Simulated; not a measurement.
## Li: single-point calculation

Li (Im-3m, 1 atom in the cell), computed with DFT PBEsol, scalar-relativistic, plane waves, PAW, no spin polarisation.

Figures and captions count atoms from 1; the log counts them from 0 in places.

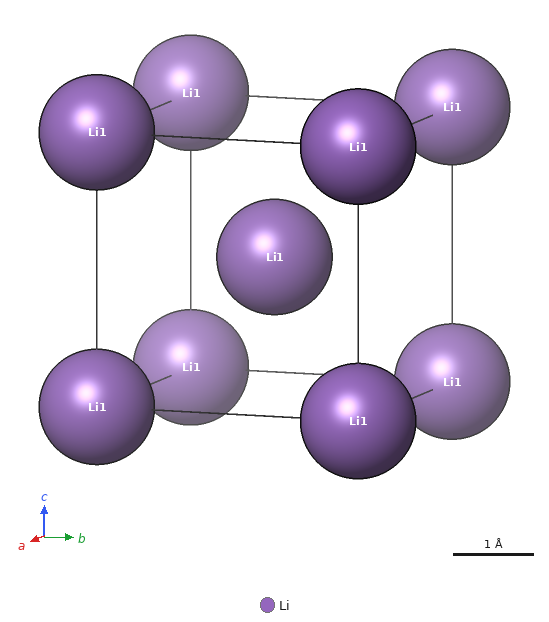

Figure 1. The structure as given in the input (spheres-only view of the cell 2 times as large as that of the calculation, set on its symmetry axes, seen slightly off an axis; atoms are numbered from 1 in the order of the input).

**Input file**
```yaml
crystal:
  lattice:
    - [-1.745, 1.745, 1.745]
    - [1.745, -1.745, 1.745]
    - [1.745, 1.745, -1.745]
  atoms:
    - { symbol: Li, position: [0.0, 0.0, 0.0] }
basis:
  ecutwfc: 420
  ecutrho_ratio: 4
kpoints:
  mp_grid: { grid: [14, 14, 14] }
hamiltonian:
  xc: pbesol
scf:
  occupations: { method: gaussian, width: 0.05 }
output:
  forces: true
  stress: true
  eigenvalues: true
```

Hardware: 8 threads of Arm Neoverse V2, 24 GiB of memory available, shared host.

Launch command:
```bash
dft run input.yaml --threads 8 --pin off --max-ram 15360MiB --backend cpu --events-out ev --progress --plain --runs-dir out
```

**The program's output**
```
Engine: dft, aarch64-unknown-linux-gnu
Pseudopotentials: kind: paw
Pseudopotential: Li, paw, valence charge 3, recommended cutoff 420 eV (normal), Li.paw
Functional definition: PBEsol
  exchange = pbesol_x
  correlation = pbesol_c
Crystal: 1 atoms, lattice volume = 21.254 Å³
Basis set: ecut = 420 eV, 429 PW (Γ), exchange–correlation on 48×48×48 points (8 copies of the dense FFT grid, shifted against one another)
Bands: 6, of which v1, the nominal top of the filled ones, is band 2 counted from 1 (1 counted from 0)
Symmetry: 48 space group operations
Space group: Im-3m (ITA 229), of the structure as read, at distance tolerance 2.8e-5 Å
k-points: 104 of 2744
Non-local potential: Li, projectors of the file, l = 0: 3, l = 1: 2, l = 2: 1
PAW form: soft (Blöchl's): semilocal exchange-correlation on the pseudo side does not see the compensation charge
PAW one-centre angular grid: Li, 110 points (default); XC on 64 Gauss nodes
Initial density: superposition of atomic densities (neutral atoms: chi_scale 0, normalization atom), corrected by the library's trained network
Initial wavefunctions: pseudopotential atomic-orbital guess
Functional: x = pbesol(κ = 0.804, μ = 0.12345679012345678), c = pbesol(β = 0.046)
SCF iter   1: F=—  HF=-202.994881 eV  |F-HF|=—  |Δ(HF+E_count)|=         —  Δρ=1.39e-3  dr2=1.26e-4  ethr=1.77e-3  ⟨swp⟩=4.2  Hψ=4876  notcnv=0
preconditioner: auto → none  [metal: Δε(μ)=0.028 eV  Ē_g=10.367 eV  σ=0.050 eV  W_gap=0.31  n_scr=0 (ndim 8)  ℏωp=8.1 eV  f_vac=0.000  D(μ)=0.98/eV (n_scr^D=12)]
SCF iter   2: F=—  HF=-202.994399 eV  |F-HF|=—  |Δ(HF+E_count)|=   4.82e-4  Δρ=5.38e-4  dr2=1.80e-5  ethr=4.18e-6  ⟨swp⟩=2.2  Hψ=1607  notcnv=0
SCF iter   3: F=—  HF=-202.994316 eV  |F-HF|=—  |Δ(HF+E_count)|=   8.26e-5  Δρ=2.03e-5  dr2=4.76e-8  ethr=6.01e-7  ⟨swp⟩=2.0  Hψ=733  notcnv=0  defer=2
iter 4 did not close the SCF: its close was put off for the readings that it lacked (scf_convergence_deferred on its scf_iter line)
SCF iter   4: F=-202.994316 eV  HF=-202.994316 eV  |F-HF|=6.65e-10  |Δ(HF+E_count)|=   5.32e-7  Δρ=1.62e-6  dr2=3.04e-10  ethr=1.59e-9  ⟨swp⟩=2.3  Hψ=716  notcnv=0  defer=2
iter 5 did not close the SCF: its close was put off for the readings that it lacked (scf_convergence_deferred on its scf_iter line)
SCF iter   5: F=-202.994316 eV  HF=-202.994316 eV  |F-HF|=3.75e-12  |Δ(HF+E_count)|=  7.32e-10  Δρ=1.14e-7  dr2=1.48e-12  ethr=1.01e-11  ⟨swp⟩=2.4  Hψ=733  notcnv=0  defer=2
SCF iter   6: F=-202.994316 eV  HF=-202.994316 eV  |F-HF|=0.00e0  |Δ(HF+E_count)|=  3.98e-12  Δρ=4.29e-9  dr2=2.13e-15  ethr=1.00e-12  ⟨swp⟩=1.9  Hψ=2007  notcnv=0
SCF 1 converged in 6 iterations: F = -202.994316 eV  dr2 = 2.13e-15
  greatest PAW one-centre occupation: 0.999 electrons in one spin orbital (limit 2), on the Li atom at site 0 (counted from 0), in its partial waves of l = 0
```

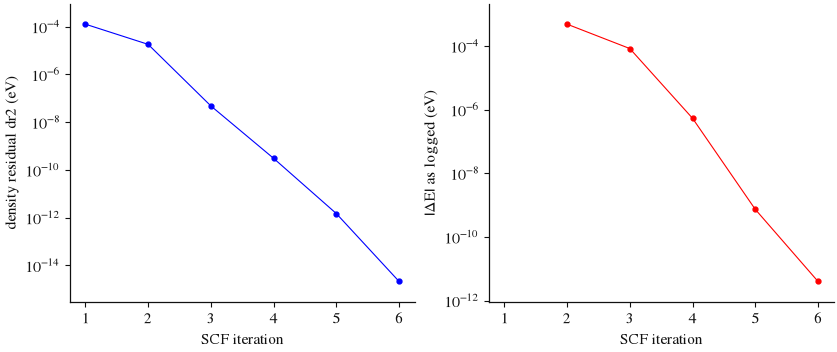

Figure 2. Convergence of the self-consistent field: density residual dr2 and size of the energy change against the SCF iteration. The residual falls at every step.

```
SCF converged after 6 iterations
Free energy (F): -202.994316 eV
Harris-Foulkes:  -202.994316 eV  (|F-HF|=0.00e0)
Internal energy: -202.993089 eV  (E = F + TS)
E sigma→0 (E₀):  -202.993703 eV
Entropy (-TS):   -0.001227 eV (-1.227 meV/atom)
Fermi energy:    0.861175 eV
--- Per-component energies (eV) ---
  E_band       = -90.743250
  E_kinetic    = 21.006673
  E_local      = -133.410250  (includes V_loc(G=0)·N_el)
  E_nonlocal   = -33.215628
  E_hartree    = 39.592813
  E_xc         = -9.812031
  E_vxc        = -12.700862  (∫ρ·V_xc dr)
  E_paw        = -19.585480  (= ΣΔE_a)
  E_vpaw       = -11.608826  (= ΣTr[D̂ρ^β])
  E_aug_tail   = 0.000018  (compensation charges beyond the density's cutoff)
  E_ewald      = -67.569204
  E_smearing   = -0.001227  (= −TS)
  E_closure    = 0.000000  (closes the sum)
  Σ components = -202.994316   (vs F -202.994316, Δ=0.00e0)
--- Forces (eV/Å), atoms counted from 1 ---
  atom   1  Li     0.00000000     0.00000000     0.00000000
  max |Σ_I F_I| component: 1.44e-32 eV/Å
--- Stress (GPa, compression-positive) ---
       -0.600057      -0.000000       0.000000
       -0.000000      -0.600057       0.000000
        0.000000       0.000000      -0.600057
  P = ⅓ Tr σ = -0.6001 GPa (-6.001 kbar)
--- Band table (eV; the first three rows and the last of 104) ---
  k-point 0: bands = ["-45.1449", "-2.6281", "15.0634", "15.0634", "15.0634", "19.6293"]
  k-point 1: bands = ["-45.1441", "-2.5332", "14.4143", "14.5955", "14.8985", "18.3444"]
  k-point 2: bands = ["-45.1417", "-2.2482", "12.6132", "13.6666", "14.4427", "17.1994"]
  k-point 103: bands = ["-45.1164", "6.2387", "6.2387", "6.2387", "8.4321", "8.4321"]
```

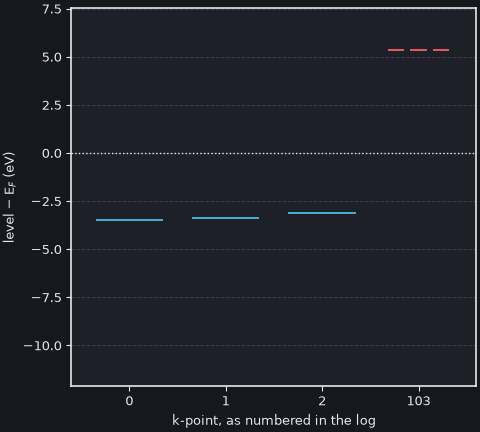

Figure 3. Kohn–Sham levels near the Fermi level (dotted) at the few k-points that the log prints; levels within 0.02 eV of each other stand side by side. The system is metallic on the full mesh.

**Summary**

- outcome: converged
- space group (tolerance 0.01 Å): Im-3m (229)
- electrons treated: 3
- free energy: −202.9943 eV
- Fermi energy: 0.861 eV
- gap on the k-point mesh: none (metallic)
- pressure: −0.60 GPa
- largest force (length of the vector): under 0.001 eV/Å
- wall time: 0.7 s (CPU time 1.4 s)
- peak memory: 0.25 GiB
